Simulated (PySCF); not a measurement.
## A study: C6H4, triplet, SMILES `[c]1cc[c]cc1`

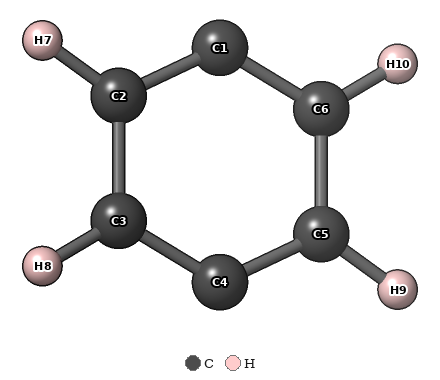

The molecule, with its atoms numbered as below. No frequency check shows the geometry to be a minimum.

Geometry (Å), atoms numbered from 1:

```
C1       0.0000    1.3091    0.0000
C2      -1.2251    0.6980    0.0000
C3      -1.2251   -0.6980    0.0000
C4       0.0000   -1.3091    0.0000
C5       1.2251   -0.6980    0.0000
C6       1.2251    0.6980    0.0000
H7      -2.1475    1.2605    0.0000
H8      -2.1475   -1.2605    0.0000
H9       2.1475   -1.2605    0.0000
H10      2.1475    1.2605    0.0000
```

## 1. Bonding charge

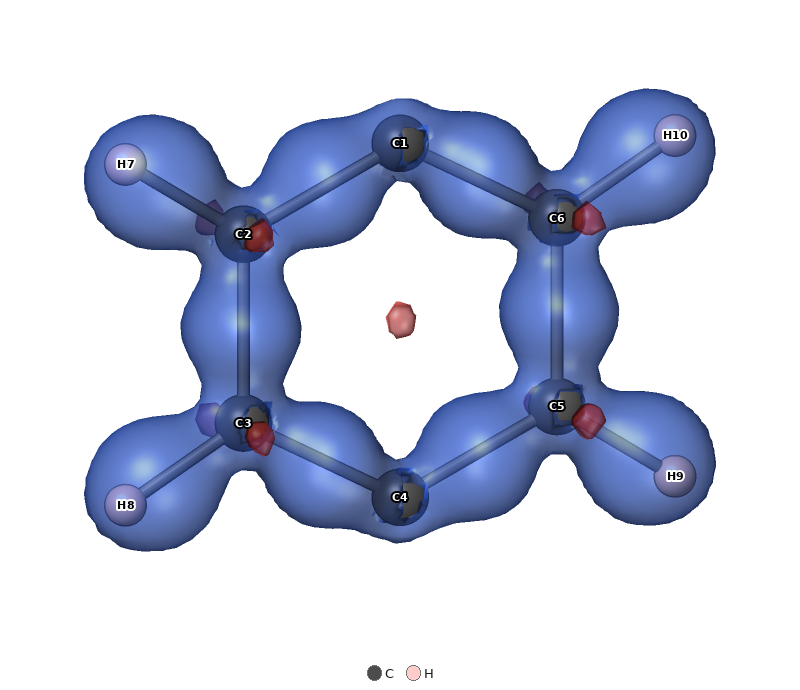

Deformation density (molecule less spherical, spin-averaged free atoms at the same positions), surfaces at ±0.15 e/Å³; blue: gain, red: loss.

Method: PBE0/def2-TZVP; geometry: GFN2-xTB; program: PySCF. The stability of the open-shell solution wasn't checked. GFN2-xTB doesn't know the spin state, so this open-shell geometry is rough.

Q: How much density has each bond gained at its critical point, relative to the free atoms?

A: C2–H7, C3–H8, C5–H9 and C6–H10: +0.77 e/Å³ at the bond critical point (bond length 1.08 Å, Mayer order 0.9). C1–C2, C3–C4, C4–C5 and C1–C6: +0.69 e/Å³ at the bond critical point (bond length 1.37 Å, Mayer order 1.5). C2–C3 and C5–C6: +0.62 e/Å³ at the bond critical point (bond length 1.40 Å, Mayer order 1.4). In all, 2.4 electrons gather in the regions of gain relative to the promolecule.

Q: Where do the Hirshfeld charges lie?

A: The highest Hirshfeld charge is on H7, H8, H9 and H10 (+0.06 e), the lowest on C2, C3, C5 and C6 (−0.05 e).

## 2. Bond critical points

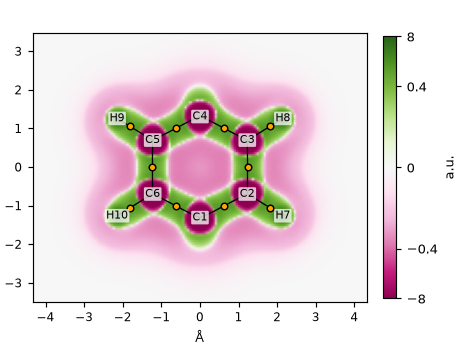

Negative Laplacian of the density (−∇²ρ) in the molecular plane (green positive, pink negative, colour scale in a.u., logarithmic beyond ±0.04), with bond paths and bond critical points (dots).

Q: Sort the bonds in the plane by the sign of ∇²ρ at their critical points.

A: Concentrated (∇²ρ < 0): C1–C2, C3–C4, C4–C5 and C1–C6 (−0.98 a.u.); C2–C3 and C5–C6 (−0.88 a.u.); C2–H7, C3–H8, C5–H9 and C6–H10 (−1.03 a.u.). At none is it depleted.

Q: Where along C2–H7 does the critical point lie?

A: 0.70 Å from C2 and 0.38 Å from H7.

## 3. Local ionisation energy

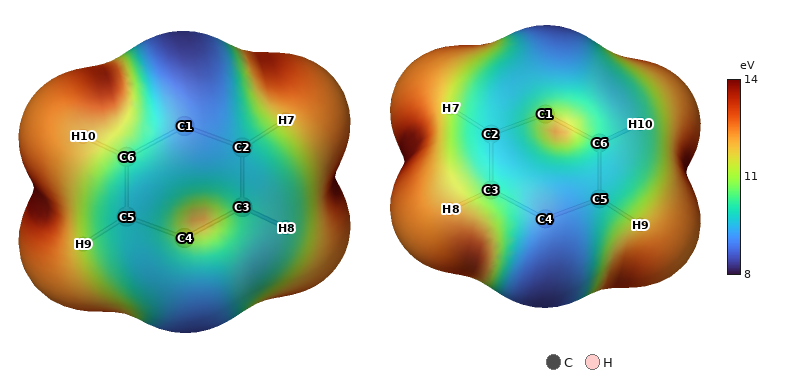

Average local ionisation energy on the surface of electron density 0.001 a.u. (back view left, front view right).

Q: Locate the minima of the map.

A: The lowest value is 8.4 eV, 2.0 Å from C1, and at like points elsewhere. Further minima include 12.4 eV, 1.3 Å from H10, and at like points elsewhere. For comparison, the highest occupied orbital lies at −6.7 eV.

Q: What volume does the surface enclose, and what is the dipole moment?

A: About 106 Å³; the dipole moment is 0.0 D.

## 4. Spin density

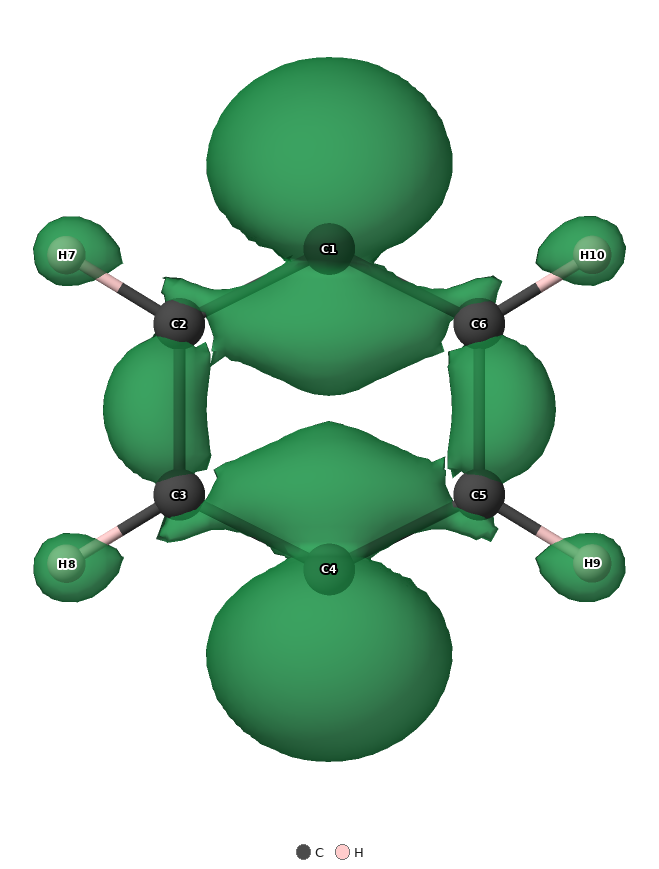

Spin density ρα − ρβ at ±0.03 e/Å³ (green: excess α, purple: excess β).

Q: How is the spin shared among the atoms?

A: Hirshfeld spin populations: C1 and C4 +0.78 and C2, C3, C5 and C6 +0.09. ⟨S²⟩ = 2.01, against 2.00 for a pure state.

Run time: the PySCF run behind this (10 atoms in its input) took 55 s of wall time on one thread of Arm Neoverse V2. The host was shared, so the time is rough.
